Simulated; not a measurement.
# A two-dimensional sheet of SiGe of the honeycomb type: a line through an energy map, part 2 of 2

One line of a two-coordinate grid on a two-dimensional sheet of SiGe of the honeycomb type (2 atoms in the cell): lattice constant a of the sheet (both vectors scaled alike) is varied, at buckling: height of Si1 above Ge2 = 0.714 Å.

DFT LDA, scalar-relativistic, plane waves, PAW. The steps go on from the part before.

## 8. Grid point (3.931 Å, 0.714 Å)

File input.yaml:

```yaml
crystal:
  lattice:
    - [3.931, 0.0, 0.0]
    - [-1.9655, 3.4043458623, 0.0]
    - [0.0, 0.0, 28.0]
  atoms:
    - { symbol: Si, position: [0.3333333333, 0.6666666667, 0.51275] }
    - { symbol: Ge, position: [0.6666666667, 0.3333333333, 0.48725] }
  periodic: [true, true, false]
basis:
  ecutwfc: 420
kpoints:
  mp_grid: { grid: [12, 12, 1] }
hamiltonian:
  xc: lda
  pseudopotentials: { kind: paw, paw: { folder: soft_1 } }
scf:
  occupations: { method: gaussian, width: 0.1 }
output:
  forces: true
  stress: true
  eigenvalues: true
  write_density: true
  write_potential: true
  elf: true
  volumetric_format: npy
```

Started as:

```sh
dft run input.yaml --threads 1 --pin off --max-ram 3072MiB --backend cpu --events-out ev --progress --plain --runs-dir out
```

The log of the run:

```text
[... 34 lines left out ...]
SCF 1 converged in 7 iterations: F = -4822.904083 eV  dr2 = 5.43e-8
WARN: The output density's exchange-correlation potential varies sharply where the density is thin. Do not read a vacuum level from v_tot or v_xc, or from such a field of the output density. On a cell that repeats whose density bears no net charge and no dipole along the vacuum's axis use v_es (v_loc + v_h of the components); under efield.dipole_correction with no amplitude use v_es + v_field, which holds any external_charges[].barrier, or the levels of the report's work_function block, which leave it out; under a non-zero efield.amplitude the vacuum is tilted and has no level; on a cell that repeats and bears such a dipole with no correction it is tilted too, and efield.dipole_correction with no amplitude gives each side of its ramp a level where efield: is served; in a cell that repeats whose density bears a net charge (total_charge, or a fill off its count) it is curved and has none; of a slab under crystal.periodic whose density bears no net charge use v_es, which has a level on each side, short of where the two are joined; of another it falls or rises all the way out and has none; of a slab beside external_charges read slab_vacuum_level instead, which it has where they leave it neutral. The grid or the basis barely resolves most such structure, and the values can differ between equally converged runs; as a rule a tighter scf.convergence.dr2_threshold does not remove it. Where the density itself ripples (under the LDA too) a higher basis.ecutwfc lessens it. The files hold the spikes' plane waves up to the density's cutoff. Files: v_tot_of_output_density and the like, and their columns of v_z.tsv (output.write_potential); v_xc_of_output_density and the like, and their columns of v_comp_z.tsv (output.write_potential_components). Measured: with its Gaussian average of σ = 0.25 Å subtracted twice, the exchange-correlation potential is over 0.1 eV at 132 of the grid points where the equally averaged density (valence and model cores) is under 1e-3 e/Å³, and 0.245 eV at the most among them, at an averaged density of 3.5e-6 e/Å³. The input density's (outcome.potential() and, of a run that writes arrays, v_tot and v_xc) is over 0.1 eV, so measured, at 131 points of its own thin density, 0.246 eV at the most. See output.write_potential in the manual, Limitations
SCF converged after 7 iterations
Free energy (F): -4822.904083 eV
Harris-Foulkes:  -4822.904083 eV  (|F-HF|=1.59e-8)
Internal energy: -4822.902571 eV  (E = F + TS)
E sigma→0 (E₀):  -4822.903327 eV
Entropy (-TS):   -0.001512 eV (-0.756 meV/atom)
Fermi energy:    -4.767016 eV
--- Per-component energies (eV) ---
  E_band       = -366.177079
  E_kinetic    = 130.325450
  E_local      = -16256.293054  (includes V_loc(G=0)·N_el)
  E_nonlocal   = 243.399505
  E_hartree    = 7960.680945
  E_xc         = -125.285629
  E_vxc        = -110.790677  (∫ρ·V_xc dr)
  E_paw        = -2417.522791  (= ΣΔE_a)
  E_vpaw       = -294.190448  (= ΣTr[D̂ρ^β])
  E_aug_tail   = 0.000055  (compensation charges beyond the density's cutoff)
  E_ewald      = 5639.800290
  E_core_change = 1.992657  (= ΣΔE_core)
  E_smearing   = -0.001512  (= −TS)
  E_closure    = -0.000000  (closes the sum)
  Σ components = -4822.904083   (vs F -4822.904083, Δ=0.00e0)
--- Forces (eV/Å), atoms counted from 1 ---
  atom   1  Si     0.00000000    -0.00000000    -0.68353048
  atom   2  Ge    -0.00000000     0.00000000     0.68351670
  max |Σ_I F_I| component: 1.38e-5 eV/Å
--- 2D stress c σ (N/m, compression-positive) ---
       -1.741586       0.000000       0.000000
        0.000000      -1.741586       0.000000
        0.000000       0.000000       0.000000
  P = ½ c Tr σ = -1.7416 N/m
--- Band table (eV; the first three rows and the last of 19) ---
  k-point 0: bands = ["-29.1007", "-29.0728", "-29.0728", "-29.0200", "-29.0200", "-15.7359", "-8.1271", "-5.1678", "-5.1678", "-3.3305", "-2.6074", "-1.0395", "-1.0395"]
  k-point 1: bands = ["-29.1003", "-29.0731", "-29.0728", "-29.0201", "-29.0194", "-15.6576", "-8.1171", "-5.9266", "-5.3269", "-2.7133", "-2.5206", "-1.0834", "-0.7468"]
  k-point 2: bands = ["-29.0993", "-29.0738", "-29.0729", "-29.0203", "-29.0179", "-15.4245", "-8.2949", "-6.8648", "-5.6892", "-2.5525", "-2.3373", "-0.4893", "-0.0059"]
  k-point 18: bands = ["-29.0942", "-29.0761", "-29.0743", "-29.0175", "-29.0140", "-13.0140", "-12.0382", "-8.5584", "-4.7860", "-4.7481", "-0.7225", "1.5325", "1.9902"]
```

It took 14 s on 1 thread of Arm Neoverse V2, shared host; peak memory 0.44 GiB.

From the log: work function 4.78 eV (top face), 4.75 eV (bottom face); gap on the mesh 0.04 eV, too small against the smearing to count.

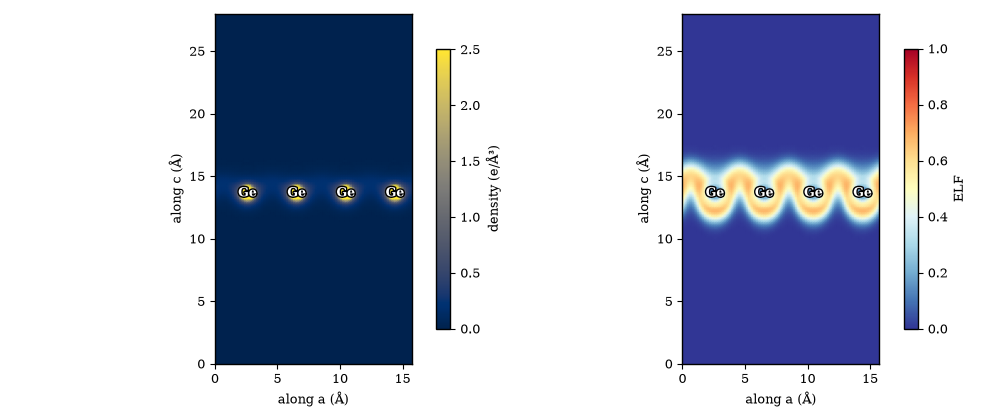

Density (left) and ELF (right) in a lattice plane of the grid's cell (edges 3.93 and 28.00 Å, at 0.333 of the third edge), which holds Ge. Only atoms in the plane are labelled; the density scale stops at 2.51 e/Å³. Both are smooth fields of the valence electrons: close to the nuclei they are not physical.

Outside the cores ELF peaks at 0.90 on the Si–Ge line, 1.0 Å from Si; 0.88 beside Si, off the lines to its neighbours, 1.0 Å from Si; 0.68 beside Ge, off the lines to its neighbours, 1.4 Å from Ge.

## 9. Grid point (3.980 Å, 0.714 Å)

input.yaml: that of step 8 with these lines changed.

```diff
@@ -2,4 +2,4 @@
   lattice:
-    - [3.931, 0.0, 0.0]
-    - [-1.9655, 3.4043458623, 0.0]
+    - [3.98, 0.0, 0.0]
+    - [-1.99, 3.4467811071, 0.0]
     - [0.0, 0.0, 28.0]
@@ -22,5 +22 @@
   eigenvalues: true
-  write_density: true
-  write_potential: true
-  elf: true
-  volumetric_format: npy
```

Started as:

```sh
dft run input.yaml --threads 1 --pin off --max-ram 3072MiB --backend cpu --events-out ev --progress --plain --runs-dir out
```

The log of the run:

```text
[... 34 lines left out ...]
SCF 1 converged in 7 iterations: F = -4822.859089 eV  dr2 = 4.46e-8
SCF converged after 7 iterations
Free energy (F): -4822.859089 eV
Harris-Foulkes:  -4822.859089 eV  (|F-HF|=9.07e-8)
Internal energy: -4822.857566 eV  (E = F + TS)
E sigma→0 (E₀):  -4822.858328 eV
Entropy (-TS):   -0.001523 eV (-0.762 meV/atom)
Fermi energy:    -4.781305 eV
--- Per-component energies (eV) ---
  E_band       = -366.427987
  E_kinetic    = 129.564495
  E_local      = -15933.376697  (includes V_loc(G=0)·N_el)
  E_nonlocal   = 243.104537
  E_hartree    = 7799.252513
  E_xc         = -124.910056
  E_vxc        = -110.305625  (∫ρ·V_xc dr)
  E_paw        = -2417.340731  (= ΣΔE_a)
  E_vpaw       = -293.918461  (= ΣTr[D̂ρ^β])
  E_aug_tail   = 0.000056  (compensation charges beyond the density's cutoff)
  E_ewald      = 5478.855660
  E_core_change = 1.992657  (= ΣΔE_core)
  E_smearing   = -0.001523  (= −TS)
  E_closure    = 0.000000  (closes the sum)
  Σ components = -4822.859089   (vs F -4822.859089, Δ=0.00e0)
--- Forces (eV/Å), atoms counted from 1 ---
  atom   1  Si    -0.00000000    -0.00000000    -0.73150335
  atom   2  Ge     0.00000000     0.00000000     0.73136718
  max |Σ_I F_I| component: 1.36e-4 eV/Å
--- 2D stress c σ (N/m, compression-positive) ---
       -2.529419       0.000000       0.000000
        0.000000      -2.529419       0.000000
        0.000000       0.000000       0.000000
  P = ½ c Tr σ = -2.5294 N/m
--- Band table (eV; the first three rows and the last of 19) ---
  k-point 0: bands = ["-29.1454", "-29.1177", "-29.1177", "-29.0645", "-29.0645", "-15.6054", "-8.0947", "-5.2361", "-5.2361", "-3.6196", "-2.5997", "-1.1459", "-1.1459"]
  k-point 1: bands = ["-29.1451", "-29.1179", "-29.1177", "-29.0645", "-29.0640", "-15.5296", "-8.1014", "-5.9861", "-5.3876", "-2.9400", "-2.5571", "-1.1981", "-0.8646"]
  k-point 2: bands = ["-29.1442", "-29.1185", "-29.1178", "-29.0647", "-29.0626", "-15.3040", "-8.3427", "-6.8383", "-5.7344", "-2.6228", "-2.4508", "-0.6928", "-0.1494"]
  k-point 18: bands = ["-29.1399", "-29.1205", "-29.1191", "-29.0623", "-29.0592", "-12.9852", "-12.0169", "-8.4772", "-4.7982", "-4.7644", "-0.7267", "1.2693", "1.8911"]
```

It took 9.6 s on 1 thread of Arm Neoverse V2, shared host; peak memory 0.43 GiB.

From the log: work function 4.80 eV (top face), 4.76 eV (bottom face); gap on the mesh 0.03 eV, too small against the smearing to count.

## 10. The line in numbers

This closing draws on all 2 parts.

```
lattice constant a of the sheet (both vectors scaled alike) (Å)  step  energy (meV/atom)  slope (meV/atom per Å)  band gap on the k-mesh (eV)
                                                          3.681     3                 72                    −944                        0.060
                                                          3.731     5                 33                    −619                        0.060
                                                          3.781     6                 10                    −325                        0.054
                                                          3.831     7                  0                     −64                        0.048
                                                          3.881     –                2.7                     167                        0.043
                                                          3.931     8                 16                     370                        0.038
                                                          3.980     9                 39                     544                        0.034
                                                          4.030     –                 70                     699                        0.030
```

Energies count from the lowest point of the line. Rows without a step come from runs not printed here or follow by symmetry. Slopes come from the forces (and the stress, where the cell changes), not from differences of energies.

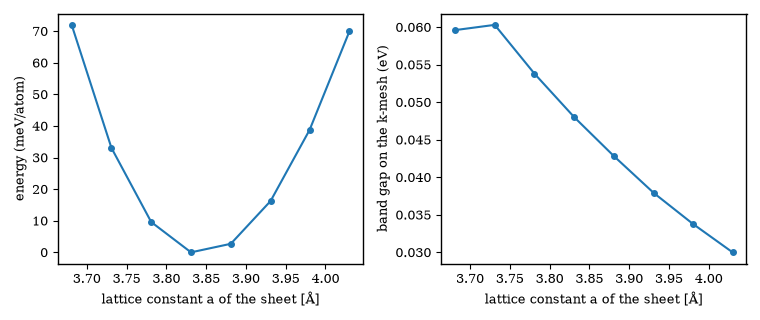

Energy and band gap on the k-mesh along the line.

```
                                                                              run                                                                                                      outcome
step 4, run with mp_grid.shift [0.5, 0.5, 0.0], ecutwfc left out (against step 3)  -1.0 meV/atom; the gap on the mesh goes from 0.06 to 0.36 eV; the largest force goes from 0.06 to 0.08 eV/Å
```

What this shows: The lowest point of the line is at 3.831 Å. A fit to energies and slopes at the lowest point and its two neighbours puts the minimum at 3.8442 Å, with a curvature of about 4800 meV/atom per Å². The highest point computed, at 3.681 Å, lies 72 meV/atom above the lowest. This is one cut through a surface in two coordinates; the map's lowest point lies off it. The gap on the mesh closes on part of the grid.
